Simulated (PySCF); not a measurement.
```xyz
17

Si   -2.6301   -0.1479    0.7159
C    -0.7568   -0.7102    0.5692
C     0.1268   -0.1082   -0.5750
Si    0.1762    1.7712   -1.1720
Si    1.8575   -0.6006   -0.0154
H    -2.7865    0.8634    1.8216
H    -3.0983    0.4251   -0.6291
H    -3.5771   -1.3021    0.7225
H    -0.3154   -0.4732    1.6734
H    -0.5446   -1.7569    0.2905
H    -0.2039   -0.7634   -1.4718
H     1.1271    2.2986   -0.2753
H    -1.1433    2.4907   -1.2546
H     0.8623    1.9321   -2.4662
H     2.9451   -0.1291   -0.8593
H     2.0597   -0.2995    1.3473
H     1.9724   -2.1274   -0.2713
```

Geometry: GFN2-xTB, MD frame at 250 fs, 600 K.

The calculation used PBE0/pcSseg-1, SCF density, gas phase, non-relativistic in PySCF.

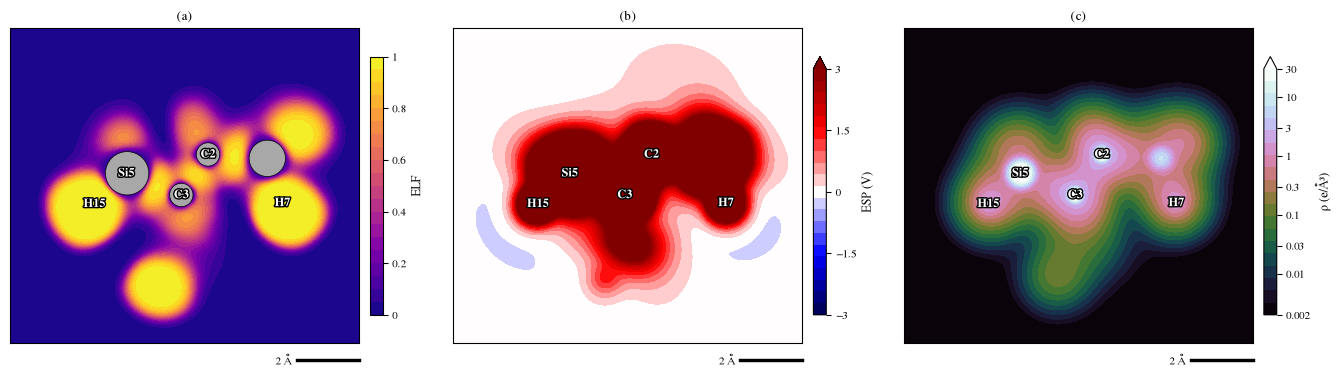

C2H12Si3 (SMILES [SiH3]CC([SiH3])[SiH3]). (a) electron localisation function; (b) electrostatic potential; (c) total electron density on the plane of atoms C2, C3 and Si5. Grey discs cover the atomic cores in the ELF map.

**What do the fields say about this system?**

Atoms in the plane: C, Si and H. C–C (1.57 Å): ρ at the midpoint is about 1.4 e/Å³; the ELF peaks at about 0.95 between the atoms, as expected for a shared electron pair. C–Si (1.88 Å): ρ is about 0.93 e/Å³ halfway; the ELF peaks at about 0.95 between the atoms; a shared electron pair. The potential has no marked negative region in this plane.

Time and hardware: the PBE0/pcSseg-1 NMR shielding run behind this (17 atoms in its input) took 26 s (wall time) on one thread of Arm Neoverse V1, with a peak memory of 0.78 GiB. The host was shared with other jobs, which can slow a run.
